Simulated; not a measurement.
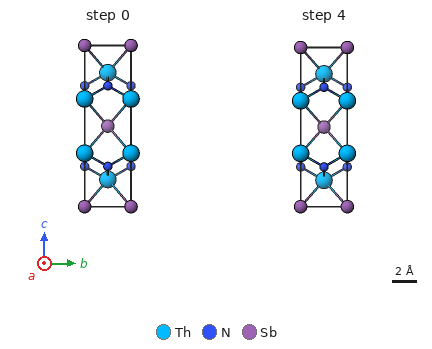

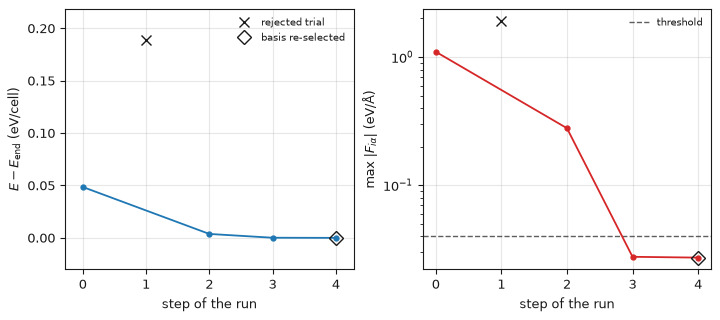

First and last geometry of a relaxation of a crystal of Th2SbN2 (built on the La2O2Te type) (coarse preliminary run), with the history of the run. A ball-and-stick model of the conventional cell (2 times the calculation's cell), seen along the a axis. Lengths and directions refer to the drawn axes.

Case: volume 22.148 Å^3/atom.

The calculation used an electronic-structure code, DFT PBEsol, scalar-relativistic, plane waves, PAW. Settings: plane-wave cutoff 420 eV; k-point mesh 6 × 6 × 6; occupations gaussian; smearing width 0.05 eV; no spin polarisation; cell relaxed at fixed volume; force threshold 0.04 eV/Å; at most 40 steps.

### What do the curves and the structures tell?

It converged. The largest moves relative to the cell, 0.041 Å, are those of Th atoms. Sb and N stay in place. The drawn cell changes at constant volume: a = b 3.995 → 4.020 Å (+0.6 %), c 13.880 → 13.705 Å (−1.3 %). Among the contacts that change: Sb–Th 3.667 → 3.637 Å, N–Th 2.295 → 2.320 Å. The space group stays I4/mmm (No. 139). After 2 accepted moves (4 points after the start) the energy has fallen by 48.6 meV per cell of the calculation. The largest force component goes from 1.1 to 0.027 eV/Å. The pressure goes from 1.94 to −0.94 GPa. The line search rejected the trial step at point 1 of the run, counted from 0. At 1 point the geometry stayed and the basis and grid were re-selected for the new cell (energy shift of 0.1 meV per cell of the calculation at most each time).

Timing: a run of the PBEsol fixed-volume relaxation behind this (5 atoms in its input) took 10 s of wall time on 4 threads of Arm Neoverse V2, with a peak memory of 0.5 GiB. Launch command: `dft run input.yaml --threads 4 --pin off --max-ram 8192MiB --backend cpu --events-out ev --progress --plain --runs-dir out`. The host was shared with other jobs. The program was a development build.
